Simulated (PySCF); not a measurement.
## Electronic structure of C$_{7}$H$_{5}$O$_{2}$ (doublet) in real space

```xyz
14

O    -3.1080   -2.0136   -0.0516
C    -2.1615   -1.3284   -0.0332
C    -1.0917   -0.5313   -0.0121
C    -1.2504    0.8936    0.0460
C    -0.1429    1.6969    0.0671
C     1.1442    1.1704    0.0333
C     1.3195   -0.2187   -0.0236
O     2.5948   -0.6878   -0.0541
C     0.2380   -1.0666   -0.0458
H    -2.2469    1.3033    0.0710
H    -0.2721    2.7680    0.1107
H     2.0142    1.8039    0.0491
H     2.5922   -1.6519   -0.0902
H     0.3698   -2.1382   -0.0887
```

Geometry: GFN2-xTB.

All numbers below come from UKS B3LYP, pcH-1 on C H O, non-relativistic, mean-field spin-orbit, GIAO in PySCF 2.14.0, density-fitted response routines.

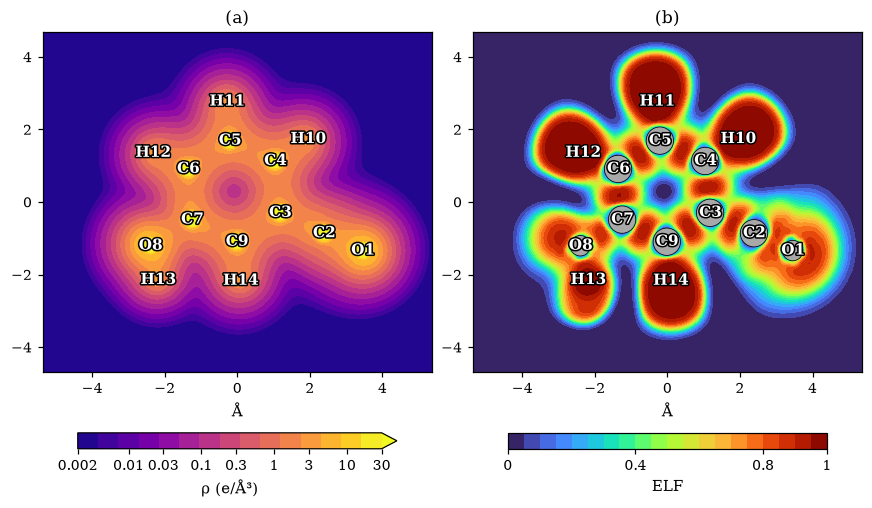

Figure 1. (a) total electron density; (b) electron localisation function on the molecular plane. Grey discs cover the atomic cores in the ELF map.

### What does the map show?

The section cuts through O, C and H sites. C–O (1.17 Å): the density is about 3.6 e/Å³ at the midpoint; the ELF peaks at about 0.85 between the atoms: a short, multiple covalent bond. C–C (1.33 Å): ρ is about 2.2 e/Å³ halfway; the ELF peaks at about 0.90 between the atoms (a short, multiple covalent bond). O–H (0.96 Å): ρ at the midpoint is about 3.7 e/Å³; the ELF climbs to about 1 towards the hydrogen, as it does in any bond to H (a covalent bond by its length). C–C (1.37 Å): ρ at the midpoint is about 2.2 e/Å³; the ELF peaks at about 0.95 between the atoms; localised, covalent bonding. C–C (1.43 Å): ρ is about 1.9 e/Å³ halfway; the ELF peaks at about 0.95 between the atoms: localised, covalent bonding. The ELF also peaks beside O1 and O8, away from the bonds: non-bonding electrons, paired or unpaired.

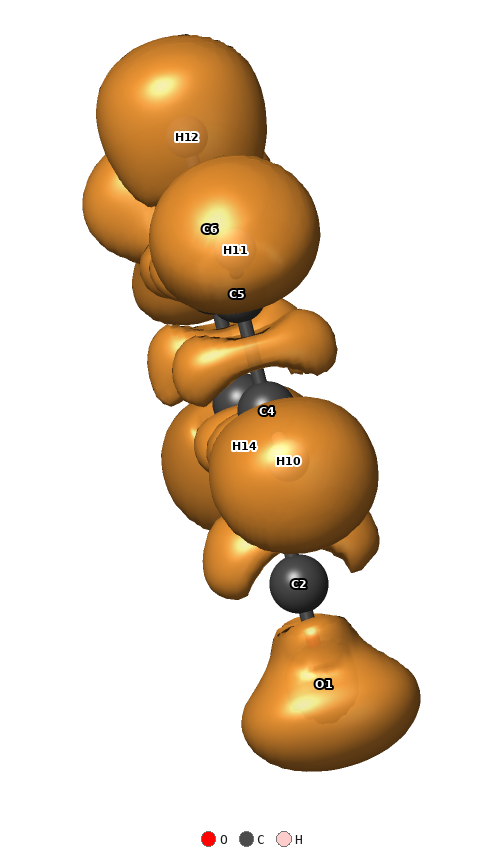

Figure 2. Isosurface of the ELF at 0.75 (orange), seen at an oblique angle. Only the valence region is drawn (cores and ρ < 0.01 e/Å³ removed).

### Where are the electrons localised?

At this value the surface marks out seven regions between bonded C–C atoms (shared pairs), four regions around hydrogen nuclei, one region on O in which the atom's valence shell and bonds are merged and one joined region spread over several atoms (H, O), in which their bonds and any lone pairs are merged.

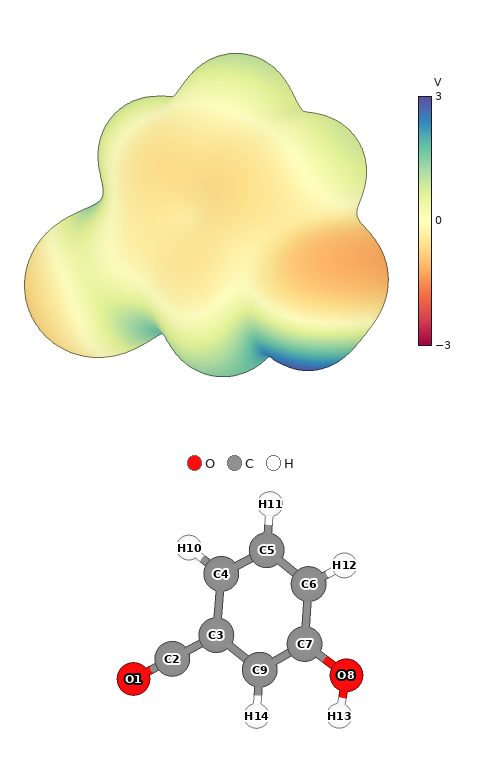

Figure 3. The electrostatic potential painted on the density surface at 0.002 e/bohr³, seen at a tilt; the colour scale runs from red (negative) to blue (positive). The bare structure is drawn below in the same view.

### Where is the surface potential most negative and most positive?

The most negative region (about −1.2 V) lies over O8, the most positive (about +2.9 V) over H13. O8 is a likely acceptor of a hydrogen bond.

Cost: the PySCF run behind this (14 atoms in its input) needed 69 s of wall time on one thread of Arm Neoverse V2, with a peak memory of 1 GiB. The host was shared with other jobs.
